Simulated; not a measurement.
# λ, α²F and ρ(T) of NbPdAu in the AlB2 type

Wanted: the electron–phonon coupling λ, α²F(ω) and the phonon-limited resistivity of NbPdAu in the AlB2 type, on meshes from cheap to dear.

Main program and level: unnamed code; DFT PBEsol, scalar-relativistic, plane waves, PAW; PAW set soft_1.

The structure was built from a prototype and need not be the compound's stable phase.

### 1. The starting structure

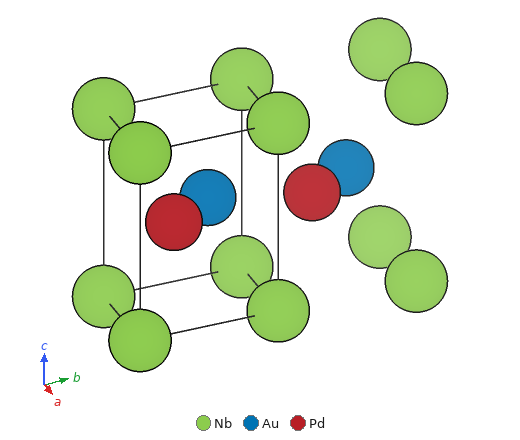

The cell as given, slightly off an axis (niobium green, gold blue, palladium red). 1×2×1 cells are drawn. Some periodic images of atoms are drawn too.

### 2. Rough relaxation

The start is far from rest, so a relaxation with loose thresholds does the first part.

Contents of input.yaml:

```yaml
crystal:
  lattice:
    - [3.79408, 0.0, 0.0]
    - [-1.89704, 3.28577, 0.0]
    - [0.0, 0.0, 3.98379]
  atoms:
    - { symbol: Nb, position: [0.0, 0.0, 0.0] }
    - { symbol: Au, position: [0.33333333, 0.66666667, 0.5] }
    - { symbol: Pd, position: [0.66666667, 0.33333333, 0.5] }
kpoints:
  mp_grid: { grid: [6, 6, 6] }
hamiltonian:
  xc: pbesol
  pseudopotentials: { kind: paw, paw: { folder: soft_1 }, xc_functional: pbe }
scf:
  occupations: { method: gaussian, width: 0.1 }
output:
  forces: true
  stress: true
  eigenvalues: true
relax:
  adjacent_minimum: "off"
  f_tol: 0.05
  max_steps: 80
  cell: { stress_tol: 0.5 }
```

Started as:

```console
$ dft run input.yaml --threads 4 --pin off --max-ram 12288MiB --backend cpu --events-out ev --progress --plain --runs-dir out
```

Numbers of over 12 decimals in the logs are rounded to 6 here.

The log of the run:

```text
The last accepted step is kept in <dir> (removed where the run ends without a failure and the disk answers)
Engine: dft, aarch64-unknown-linux-gnu
Pseudopotentials: kind: paw
Pseudopotential: Nb, paw, valence charge 13, recommended cutoff 420 eV (normal), soft_1/Nb.paw
Pseudopotential: Au, paw, valence charge 19, recommended cutoff 420 eV (normal), soft_1/Au.paw
Pseudopotential: Pd, paw, valence charge 18, recommended cutoff 420 eV (normal), soft_1/Pd.paw
Functional definition: PBEsol
  exchange = pbesol_x
  correlation = pbesol_c
Crystal: 3 atoms, lattice volume = 49.664 Å³
Basis set: ecut = 420 eV, 985 PW (Γ), exchange–correlation on 54×54×54 points (8 copies of the dense FFT grid, shifted against one another)
Bands: 30, of which v1, the nominal top of the filled ones, is band 25 counted from 1 (24 counted from 0)
Symmetry: 12 space group operations
Space group: P-6m2 (ITA 187), of the structure as read, at distance tolerance 3.7e-5 Å
k-points: 28 of 216 (time reversal used)
Non-local potential: Nb, projectors of the file, l = 0: 3, l = 1: 2, l = 2: 2, l = 3: 1
Non-local potential: Au, projectors of the file, l = 0: 3, l = 1: 2, l = 2: 2, l = 3: 1
Non-local potential: Pd, projectors of the file, l = 0: 2, l = 1: 2, l = 2: 2, l = 3: 1
PAW form: soft (Blöchl's): semilocal exchange-correlation on the pseudo side does not see the compensation charge
PAW frozen core: Nb, regenerated for the run's functional, and the local potential with it (the file was generated under x = pbe(κ = 0.804, μ = 0.219515), c = pbe(β = 0.066725))
PAW frozen core: Au, regenerated for the run's functional, and the local potential with it (the file was generated under x = pbe(κ = 0.804, μ = 0.219515), c = pbe(β = 0.066725))
PAW frozen core: Pd, regenerated for the run's functional, and the local potential with it (the file was generated under x = pbe(κ = 0.804, μ = 0.219515), c = pbe(β = 0.066725))
PAW one-centre angular grid: Nb, 590 points (default); XC on 64 Gauss nodes
PAW one-centre angular grid: Au, 590 points (default); XC on 64 Gauss nodes
PAW one-centre angular grid: Pd, 590 points (default); XC on 64 Gauss nodes
Initial density: superposition of atomic densities (chi_scale 0.1, normalization cell, long waves kept (reshape's long-wave potential 0.00 eV rms))
Initial wavefunctions: pseudopotential atomic-orbital guess
Functional: x = pbesol(κ = 0.804, μ = 0.123457), c = pbesol(β = 0.046)
SCF iter   1: F=—  HF=-24416.639310 eV  |F-HF|=—  |Δ(HF+E_count)|=         —  Δρ=3.34e-1  dr2=1.14e2  ethr=3.10e-3  ⟨swp⟩=4.5  Hψ=2824  notcnv=0
preconditioner: auto → Kerker (q_TF=auto, 2.731 Å⁻¹)  [metal: Δε(μ)=0.043 eV  Ē_g=5.789 eV  σ=0.100 eV  W_gap=0.23  n_scr=20 (ndim 8)  ℏωp=26.9 eV  f_vac=0.000  D(μ)=4.62/eV (n_scr^D=58)]
SCF iter   2: F=—  HF=-24408.603138 eV  |F-HF|=—  |Δ(HF+E_count)|=    8.04e0  Δρ=1.36e-1  dr2=2.04e1  ethr=3.10e-3  ⟨swp⟩=2.9  Hψ=1898  notcnv=0  defer=5
SCF iter   3: F=—  HF=-24406.284545 eV  |F-HF|=—  |Δ(HF+E_count)|=    2.32e0  Δρ=4.43e-2  dr2=2.64e0  ethr=3.10e-3  ⟨swp⟩=2.8  Hψ=1513  notcnv=0  defer=3
SCF iter   4: F=—  HF=-24405.978892 eV  |F-HF|=—  |Δ(HF+E_count)|=   3.06e-1  Δρ=1.69e-2  dr2=1.24e-1  ethr=3.10e-3  ⟨swp⟩=2.1  Hψ=1112  notcnv=0  defer=2
SCF iter   5: F=—  HF=-24405.949943 eV  |F-HF|=—  |Δ(HF+E_count)|=   2.89e-2  Δρ=9.33e-3  dr2=7.30e-2  ethr=2.48e-4  ⟨swp⟩=2.1  Hψ=1363  notcnv=0  defer=3
SCF iter   6: F=—  HF=-24405.943489 eV  |F-HF|=—  |Δ(HF+E_count)|=   6.45e-3  Δρ=1.96e-3  dr2=1.13e-3  ethr=1.46e-4  ⟨swp⟩=1.0  Hψ=838  notcnv=0  defer=3
SCF iter   7: F=—  HF=-24405.943315 eV  |F-HF|=—  |Δ(HF+E_count)|=   1.74e-4  Δρ=1.07e-3  dr2=9.90e-4  ethr=2.26e-6  ⟨swp⟩=2.1  Hψ=1291  notcnv=0  defer=3
SCF iter   8: F=—  HF=-24405.943235 eV  |F-HF|=—  |Δ(HF+E_count)|=   7.96e-5  Δρ=1.58e-4  dr2=1.97e-5  ethr=1.98e-6  ⟨swp⟩=1.0  Hψ=837  notcnv=0  defer=3
SCF iter   9: F=—  HF=-24405.943240 eV  |F-HF|=—  |Δ(HF+E_count)|=   5.04e-6  Δρ=3.03e-5  dr2=4.98e-7  ethr=3.94e-8  ⟨swp⟩=1.3  Hψ=857  notcnv=0  defer=3
SCF iter  10: F=-24405.943240 eV  HF=-24405.943240 eV  |F-HF|=1.79e-8  |Δ(HF+E_count)|=   5.31e-9  Δρ=7.29e-6  dr2=3.64e-8  ethr=2.00e-10  ⟨swp⟩=5.5  Hψ=3143  notcnv=0
SCF 1 converged in 10 iterations: F = -24405.943240 eV  dr2 = 3.64e-8
  greatest PAW one-centre occupation: 1.000 electrons in one spin orbital (limit 2), on the Au atom at site 1 (counted from 0), in its partial waves of l = 0
relax step   1: F+E_penalty+E_count = -24405.94324024 eV  Δ(F+E_penalty+E_count) = +0.000e0 eV  max|allowed force component| = 2.714e-16 eV/Å  Δτ_max = 0.0000 Å  P = +50.297 GPa  Ω = 49.664 Å³  (10 SCF iters, dr2 threshold 1.00e-7 eV, accepted)
Crystal: 3 atoms, lattice volume = 54.080 Å³
Basis set: ecut = 420 eV, 1057 PW (Γ), exchange–correlation on 54×54×54 points (8 copies of the dense FFT grid, shifted against one another)
Initial density: handed on by an earlier stage of this run
Initial wavefunctions: those handed on with the density
SCF iter   1: F=—  HF=-24408.027535 eV  |F-HF|=—  |Δ(HF+E_count)|=         —  Δρ=3.62e-2  dr2=1.69e0  ethr=3.10e-3  ⟨swp⟩=5.2  Hψ=3391  notcnv=0
preconditioner: auto → Kerker (q_TF=auto, 2.693 Å⁻¹)  [metal: Δε(μ)=0.066 eV  Ē_g=6.327 eV  σ=0.100 eV  W_gap=0.35  n_scr=20 (ndim 8)  ℏωp=25.7 eV  f_vac=0.000  D(μ)=4.84/eV (n_scr^D=70)]
SCF iter   2: F=—  HF=-24407.845020 eV  |F-HF|=—  |Δ(HF+E_count)|=   1.83e-1  Δρ=1.71e-2  dr2=4.22e-1  ethr=3.10e-3  ⟨swp⟩=1.2  Hψ=1074  notcnv=0
SCF iter   3: F=—  HF=-24407.786568 eV  |F-HF|=—  |Δ(HF+E_count)|=   5.85e-2  Δρ=5.93e-3  dr2=1.58e-2  ethr=8.44e-4  ⟨swp⟩=2.0  Hψ=1008  notcnv=0  defer=6
SCF iter   4: F=—  HF=-24407.786210 eV  |F-HF|=—  |Δ(HF+E_count)|=   3.58e-4  Δρ=4.04e-3  dr2=1.79e-2  ethr=3.16e-5  ⟨swp⟩=2.1  Hψ=1648  notcnv=0  defer=5
SCF iter   5: F=—  HF=-24407.784337 eV  |F-HF|=—  |Δ(HF+E_count)|=   1.87e-3  Δρ=9.47e-4  dr2=6.20e-4  ethr=3.16e-5  ⟨swp⟩=1.2  Hψ=841  notcnv=0  defer=5
SCF iter   6: F=—  HF=-24407.784273 eV  |F-HF|=—  |Δ(HF+E_count)|=   6.39e-5  Δρ=1.94e-4  dr2=2.73e-5  ethr=1.24e-6  ⟨swp⟩=1.1  Hψ=873  notcnv=0  defer=3
SCF iter   7: F=—  HF=-24407.784253 eV  |F-HF|=—  |Δ(HF+E_count)|=   2.00e-5  Δρ=4.16e-5  dr2=1.49e-6  ethr=5.45e-8  ⟨swp⟩=2.1  Hψ=1031  notcnv=0  defer=3
SCF iter   8: F=-24407.784253 eV  HF=-24407.784253 eV  |F-HF|=1.23e-8  |Δ(HF+E_count)|=   1.05e-7  Δρ=9.28e-6  dr2=4.16e-8  ethr=6.00e-10  ⟨swp⟩=5.5  Hψ=3135  notcnv=0
SCF 2 converged in 8 iterations: F = -24407.784253 eV  dr2 = 4.16e-8
[...]
relax step   6: F+E_penalty+E_count = -24410.84983414 eV  Δ(F+E_penalty+E_count) = -5.700e-1 eV  max|allowed force component| = 5.320e-17 eV/Å  Δτ_max = 0.0000 Å  P = -0.750 GPa  Ω = 51.128 Å³  energy of the carried Pulay correction = -9.439e-4 eV  (7 SCF iters, dr2 threshold 3.00e-7 eV, accepted)
relax step   7: F+E_penalty+E_count = -24411.36714805 eV  Δ(F+E_penalty+E_count) = -5.173e-1 eV  max|allowed force component| = 3.392e-17 eV/Å  Δτ_max = 0.0000 Å  P = +0.843 GPa  Ω = 49.151 Å³  energy of the carried Pulay correction = -3.946e-4 eV  (6 SCF iters, dr2 threshold 3.00e-7 eV, accepted)
relax step   8: F+E_penalty+E_count = -24411.70412298 eV  Δ(F+E_penalty+E_count) = -3.370e-1 eV  max|allowed force component| = 1.218e-16 eV/Å  Δτ_max = 0.0000 Å  P = +3.936 GPa  Ω = 47.355 Å³  energy of the carried Pulay correction = +1.189e-4 eV  (6 SCF iters, dr2 threshold 3.00e-7 eV, accepted)
relax step   9: F+E_penalty+E_count = -24411.72291690 eV  Δ(F+E_penalty+E_count) = -1.879e-2 eV  max|allowed force component| = 3.392e-17 eV/Å  Δτ_max = 0.0000 Å  P = -6.642 GPa  Ω = 49.052 Å³  energy of the carried Pulay correction = -5.153e-4 eV  (6 SCF iters, dr2 threshold 3.00e-7 eV, accepted)
relax step  10: F+E_penalty+E_count = -24411.75354413 eV  Δ(F+E_penalty+E_count) = -3.063e-2 eV  max|allowed force component| = 1.234e-17 eV/Å  Δτ_max = 0.0000 Å  P = +1.819 GPa  Ω = 47.357 Å³  energy of the carried Pulay correction = +6.677e-5 eV  (6 SCF iters, dr2 threshold 3.00e-7 eV, accepted)
relax step  11: F+E_penalty+E_count = -24411.75800456 eV  Δ(F+E_penalty+E_count) = -4.460e-3 eV  max|allowed force component| = 1.542e-17 eV/Å  Δτ_max = 0.0000 Å  P = -0.034 GPa  Ω = 47.766 Å³  energy of the carried Pulay correction = -6.492e-5 eV  (6 SCF iters, dr2 threshold 3.00e-7 eV, accepted)
relax step  12: F+E_penalty+E_count = -24411.82783899 eV  Δ(F+E_penalty+E_count) = -6.983e-2 eV  max|allowed force component| = 3.701e-17 eV/Å  Δτ_max = 0.0000 Å  P = +2.490 GPa  Ω = 47.766 Å³  stress off target by 3.70e0 GPa  SCF on the basis re-selected at this cell (its energy is not comparable with the rows above)  (6 SCF iters)
relax step  13: F+E_penalty+E_count = -24411.83516249 eV  Δ(F+E_penalty+E_count) = -7.323e-3 eV  max|allowed force component| = 4.626e-17 eV/Å  Δτ_max = 0.0000 Å  P = +0.478 GPa  Ω = 48.189 Å³  energy of the carried Pulay correction = -1.067e-4 eV  (6 SCF iters, dr2 threshold 3.00e-7 eV, accepted)
relax step  14: F+E_penalty+E_count = -24411.83538924 eV  Δ(F+E_penalty+E_count) = -2.267e-4 eV  max|allowed force component| = 6.014e-17 eV/Å  Δτ_max = 0.0000 Å  P = +0.023 GPa  Ω = 48.290 Å³  energy of the carried Pulay correction = -1.319e-4 eV  (6 SCF iters, dr2 threshold 3.00e-7 eV, accepted)
iter 1 solved again at ethr=1.37e-8 eV; its pass at ethr=3.10e-3 eV (dr2=6.85e-6 eV) is discarded
SCF iter   1: F=—  HF=-24411.835523 eV  |F-HF|=—  |Δ(HF+E_count)|=         —  Δρ=5.45e-5  dr2=6.76e-8  ethr=1.37e-8  ⟨swp⟩=3.5  Hψ=5277  notcnv=0
preconditioner: auto → none  [metal: Δε(μ)=0.066 eV  Ē_g=6.555 eV  σ=0.100 eV  W_gap=0.36  n_scr=8 (ndim 8)  ℏωp=27.2 eV  f_vac=0.000  D(μ)=2.05/eV (n_scr^D=14)]
SCF iter   2: F=—  HF=-24411.835510 eV  |F-HF|=—  |Δ(HF+E_count)|=   1.31e-5  Δρ=2.69e-5  dr2=1.46e-8  ethr=1.35e-10  ⟨swp⟩=2.3  Hψ=1430  notcnv=0
iter 3 did not close the SCF: its close was put off for the readings that it lacked (scf_convergence_deferred on its scf_iter line)
SCF iter   3: F=-24411.835510 eV  HF=-24411.835510 eV  |F-HF|=1.15e-9  |Δ(HF+E_count)|=   1.01e-7  Δρ=4.04e-6  dr2=1.33e-9  ethr=2.92e-11  ⟨swp⟩=2.5  Hψ=1304  notcnv=0
iter 4 did not close the SCF: its close was put off for the readings that it lacked (scf_convergence_deferred on its scf_iter line)
SCF iter   4: F=-24411.835510 eV  HF=-24411.835510 eV  |F-HF|=4.73e-11  |Δ(HF+E_count)|=   1.76e-9  Δρ=6.08e-7  dr2=1.96e-11  ethr=2.67e-12  ⟨swp⟩=2.6  Hψ=1634  notcnv=0
iter 5 did not close the SCF: its close was put off for the readings that it lacked (scf_convergence_deferred on its scf_iter line)
SCF iter   5: F=-24411.835510 eV  HF=-24411.835510 eV  |F-HF|=0.00e0  |Δ(HF+E_count)|=  5.09e-11  Δρ=6.09e-8  dr2=1.00e-12  ethr=1.00e-12  ⟨swp⟩=1.0  Hψ=840  notcnv=0
iter 6 did not close the SCF: its close was put off for the readings that it lacked (scf_convergence_deferred on its scf_iter line)
SCF iter   6: F=-24411.835510 eV  HF=-24411.835510 eV  |F-HF|=3.64e-12  |Δ(HF+E_count)|=  7.28e-12  Δρ=9.07e-9  dr2=2.28e-14  ethr=1.00e-12  ⟨swp⟩=1.0  Hψ=840  notcnv=0
SCF iter   7: F=-24411.835510 eV  HF=-24411.835510 eV  |F-HF|=3.64e-12  |Δ(HF+E_count)|=    0.00e0  Δρ=2.14e-9  dr2=4.27e-16  ethr=1.00e-12  ⟨swp⟩=1.0  Hψ=1792  notcnv=0
SCF 15 converged in 7 iterations: F = -24411.835510 eV  dr2 = 4.27e-16
relax step  15: F+E_penalty+E_count = -24411.83551046 eV  Δ(F+E_penalty+E_count) = -1.212e-4 eV  max|allowed force component| = 8.172e-17 eV/Å  Δτ_max = 0.0000 Å  P = +0.020 GPa  Ω = 48.290 Å³  stress off target by 2.39e-2 GPa  SCF on the basis re-selected at this cell (its energy is not comparable with the rows above)  (7 SCF iters)
basis re-selected at this cell: Δ(F+E_penalty+E_count) = -1.212e-4 eV, ΔP = -0.003 GPa vs the last step (what re-selecting the basis moved, of the pressure what is left beyond the Pulay correction that the steps carried, after the strain that the cell walked since its last selection, with what the two solves' SCF thresholds leave and, on support functions, any second-order correction that the steps lacked; it is no m [...]
SCF converged after 7 iterations
Free energy (F): -24411.835510 eV
Harris-Foulkes:  -24411.835510 eV  (|F-HF|=3.64e-12)
Internal energy: -24411.825264 eV  (E = F + TS)
E sigma→0 (E₀):  -24411.830387 eV
Entropy (-TS):   -0.010247 eV (-3.416 meV/atom)
Fermi energy:    20.103401 eV
--- Per-component energies (eV) ---
  E_band       = -408.576906
  E_kinetic    = 1397.714807
  E_local      = -4360.495872  (includes V_loc(G=0)·N_el)
  E_nonlocal   = 566.384740
  E_hartree    = 1782.823166
  E_xc         = -518.361647
  E_vxc        = -638.511835  (∫ρ·V_xc dr)
  E_paw        = -16359.105201  (= ΣΔE_a)
  E_vpaw       = -939.316921  (= ΣTr[D̂ρ^β])
  E_aug_tail   = 0.001842  (compensation charges beyond the density's cutoff)
  E_ewald      = -6921.587860
  E_core_change = 0.800762  (= ΣΔE_core)
  E_smearing   = -0.010247  (= −TS)
  E_closure    = -0.000000  (closes the sum)
  Σ components = -24411.835510   (vs F -24411.835510, Δ=0.00e0)
--- Forces (eV/Å), atoms counted from 1 ---
  atom   1  Nb    -0.00000000    -0.00000000     0.00000000
  atom   2  Au    -0.00000000    -0.00000000     0.00000000
  atom   3  Pd     0.00000000     0.00000000     0.00000000
  max |Σ_I F_I| component: 2.31e-17 eV/Å
--- Stress (GPa, compression-positive) ---
        0.023916      -0.000000      -0.000000
       -0.000000       0.023916       0.000000
       -0.000000       0.000000       0.012308
  P = ⅓ Tr σ = 0.0200 GPa (0.200 kbar)
--- Band table (eV; the first three rows and the last of 28) ---
  k-point 0: bands = [... 21 lower, 18.3583, 18.5780, 18.5780, 18.8233, 18.8233, 23.6715, 23.6715, 25.3752, ... 1 higher]
  k-point 1: bands = [... 21 lower, 17.9634, 17.9634, 19.5702, 20.0731, 20.0731, 22.6463, 22.6463, 25.5358, ... 1 higher]
  k-point 2: bands = [... 21 lower, 17.1957, 18.4396, 21.5654, 21.5654, 21.7644, 21.7644, 22.0926, 26.0112, ... 1 higher]
  k-point 27: bands = [... 21 lower, 19.0113, 19.8649, 19.9200, 20.2309, 20.6489, 22.7078, 23.8753, 24.8286, ... 1 higher]
--- Relaxed structure (13 steps of the walk, 13 accepted, 2 SCFs on fresh bases) ---
  F+E_penalty+E_count = -24411.83551046 eV   max|allowed force component| = 8.172e-17 eV/Å   (the final SCF, on the basis selected at the relaxed cell)
  cell:  # Å, volume = 48.2903 Å³
    - [4.539179, 0, 0.0]
    - [-2.269589, 3.931044, 0.0]
    - [0.0, 0.0, 2.706291]
  atoms:
    - { symbol: Nb, position: [0, 0, 0.0] }
    - { symbol: Au, position: [0.333333, 0.666667, 0.5] }
    - { symbol: Pd, position: [0.666667, 0.333333, 0.5] }
```

Run time: 20 s. Hardware: 4 threads of Arm Neoverse V1, shared host; peak memory 0.41 GiB; 74 s of CPU time.

The steps of the relaxation:

| step | energy less that of the first step (eV) | largest force component (eV/Å) | pressure (GPa) | volume (Å³) |
| --- | --- | --- | --- | --- |
| 1 | 0.0000 | 0.0000 | 50.30 | 49.66 |
| 2 | -1.8410 | 0.0000 | 18.32 | 54.08 |
| 3 | -2.9364 | 0.0000 | 6.54 | 54.83 |
| 4 | -3.7035 | 0.0000 | 1.22 | 54.22 |
| 5 | -4.3366 | 0.0000 | -0.59 | 52.85 |
| 6 | -4.9066 | 0.0000 | -0.75 | 51.13 |
| 7 | -5.4239 | 0.0000 | 0.84 | 49.15 |
| 8 | -5.7609 | 0.0000 | 3.94 | 47.35 |
| 9 | -5.7797 | 0.0000 | -6.64 | 49.05 |
| 10 | -5.8103 | 0.0000 | 1.82 | 47.36 |
| 11 | -5.8148 | 0.0000 | -0.03 | 47.77 |
| 12* | -5.8846 | 0.0000 | 2.49 | 47.77 |
| 13 | -5.8919 | 0.0000 | 0.48 | 48.19 |
| 14 | -5.8921 | 0.0000 | 0.02 | 48.29 |
| 15* | -5.8923 | 0.0000 | 0.02 | 48.29 |

Relaxation steps marked * repeat the geometry before them on a plane-wave basis chosen anew for their cell, so energy and pressure can jump there.

Forces are held to the 12 operations that the run works with; a distortion that breaks them can't arise in this run.

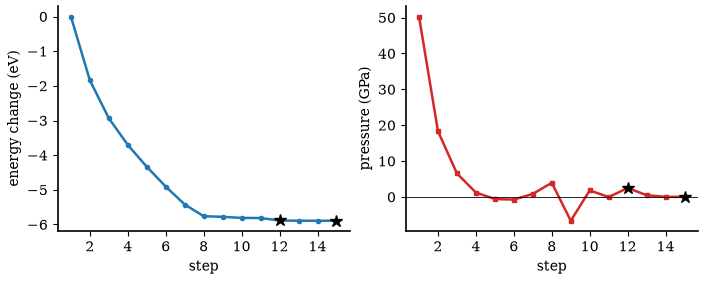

Energy and pressure along the relaxation. Stars mark steps on a basis chosen anew.

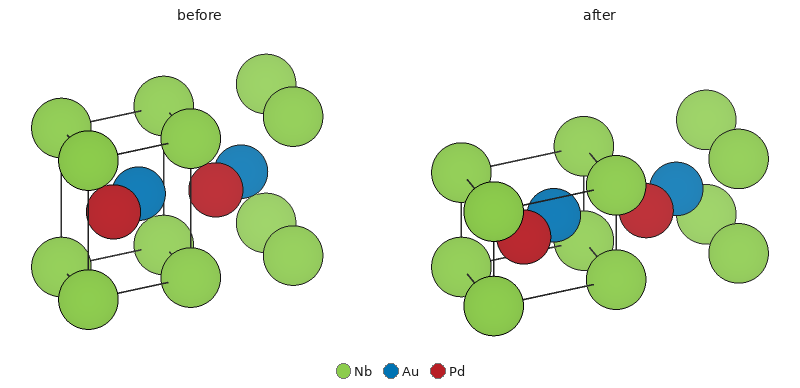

Before and after, at one scale.

| cell as run | before | after | change |
| --- | --- | --- | --- |
| a (Å) | 3.794 | 4.539 | +19.6 % |
| b (Å) | 3.794 | 4.539 | +19.6 % |
| c (Å) | 3.984 | 2.706 | -32.1 % |
| volume (Å³/atom) | 16.55 | 16.10 | -2.8 % |

The relaxed structure:

```cif
data_structure
_symmetry_space_group_name_H-M 'P 1'
_symmetry_Int_Tables_number 1
_cell_length_a 4.5392
_cell_length_b 4.5392
_cell_length_c 2.7063
_cell_angle_alpha 90.000
_cell_angle_beta 90.000
_cell_angle_gamma 120.000
_cell_volume 48.29
loop_
_atom_site_label
_atom_site_type_symbol
_atom_site_fract_x
_atom_site_fract_y
_atom_site_fract_z
_atom_site_occupancy
Nb1 Nb 0.00000 0.00000 0.00000 1
Au2 Au 0.33333 0.66667 0.50000 1
Pd3 Pd 0.66667 0.33333 0.50000 1
```

Numbers from this step:

- pressure: 0.02005 GPa
- volume per atom: 16.10 Å³/atom
- metallic on mesh: yes
- gap on the k-mesh: 0 eV

The largest force is now zero by symmetry and the largest stress component 0.024 GPa.

### 3. Relaxation

Lattice constant and positions set the bands and the force constants, so the cell is relaxed first.

input.yaml, the sections that differ from step 2:

```yaml
crystal:
  lattice:
    - [4.539178632, 0.0, 0.0]
    - [-2.269589316, 3.9310440077, 0.0]
    - [0.0, 0.0, 2.7062911732]
  atoms:
    - { symbol: Nb, position: [0.0, 0.0, 0.0] }
    - { symbol: Au, position: [0.3333333333, 0.6666666667, 0.5] }
    - { symbol: Pd, position: [0.6666666667, 0.3333333333, 0.5] }
kpoints:
  mp_grid: { grid: [9, 9, 12] }
relax:
  adjacent_minimum: "off"
  f_tol: 0.005
  max_steps: 80
  cell: { stress_tol: 0.05 }
# hamiltonian, scf, output: as in step 2
```

The log of the run:

```text
[the first part of the log is left out]
  E_paw        = -16359.075598  (= ΣΔE_a)
  E_vpaw       = -939.278286  (= ΣTr[D̂ρ^β])
  E_aug_tail   = 0.001845  (compensation charges beyond the density's cutoff)
  E_ewald      = -6923.498665
  E_core_change = 0.800762  (= ΣΔE_core)
  E_smearing   = -0.006927  (= −TS)
  E_closure    = -0.000000  (closes the sum)
  Σ components = -24411.868190   (vs F -24411.868190, Δ=0.00e0)
[...]
--- Stress (GPa, compression-positive) ---
        0.000898       0.000000       0.000000
        0.000000       0.000898       0.000000
        0.000000       0.000000      -0.001705
  P = ⅓ Tr σ = 0.0000 GPa (0.000 kbar)
--- Band table (eV; the first three rows and the last of 84) ---
[...]
--- Relaxed structure (5 steps of the walk, 5 accepted, 1 SCFs on fresh bases) ---
[...]
cell:  # Å, volume = 48.2467 Å³
    - [4.526092, 0, 0]
    - [-2.263046, 3.919711, 1.4556207893271188e-19]
    - [0, 1.0021087746671099e-19, 2.719509]
  atoms:
    - { symbol: Nb, position: [0, 0, 0] }
    - { symbol: Au, position: [0.333333, 0.666667, 0.5] }
    - { symbol: Pd, position: [0.666667, 0.333333, 0.5] }
```

Run time: 23 s. Hardware: 4 threads; peak memory 0.49 GiB; 87 s of CPU time.

The steps of the relaxation:

| step | energy less that of the first step (eV) | largest force component (eV/Å) | pressure (GPa) | volume (Å³) |
| --- | --- | --- | --- | --- |
| 1 | 0.0000 | 0.0000 | -0.25 | 48.29 |
| 2 | -0.0005 | 0.0000 | 0.69 | 48.11 |
| 3 | -0.0021 | 0.0000 | -0.16 | 48.28 |
| 4 | -0.0022 | 0.0000 | 0.07 | 48.23 |
| 5 | -0.0022 | 0.0000 | 0.00 | 48.25 |
| 6 | -0.0021 | 0.0000 | 0.00 | 48.25 |

The log counts 1 steps on a newly chosen plane-wave basis, not all of them marked here; energy and pressure can jump at such steps.

| conventional cell, symmetrised | before | after | change |
| --- | --- | --- | --- |
| a (Å) | 4.539 | 4.526 | -0.3 % |
| b (Å) | 4.539 | 4.526 | -0.3 % |
| c (Å) | 2.706 | 2.720 | +0.5 % |
| volume (Å³/atom) | 16.10 | 16.08 | -0.1 % |

The relaxed structure:

```
Nb Au Pd
1.0
     4.52609    0.00000    0.00000
    -2.26305    3.91971    0.00000
     0.00000    0.00000    2.71951
Nb Au Pd
1 1 1
Direct
  0.00000 0.00000 0.00000
  0.33333 0.66667 0.50000
  0.66667 0.33333 0.50000
```

This step gave:

| Item | Value |
| --- | --- |
| pressure | 3.05e-5 GPa |
| volume per atom | 16.08 Å³/atom |

The largest force is now zero by symmetry and the largest stress component 0.0017 GPa.

(Continued in part 2 of 4.)

[Logs are printed without paths, hosts, clocks, repeated set-up lines and the standing remarks that a program may print on its own settings, such as how far it seeks lower states.]

[Hosts, paths, dates, database ids (printed as entryN), source tags and the programs' standing remarks are cut or masked in the printed files.]
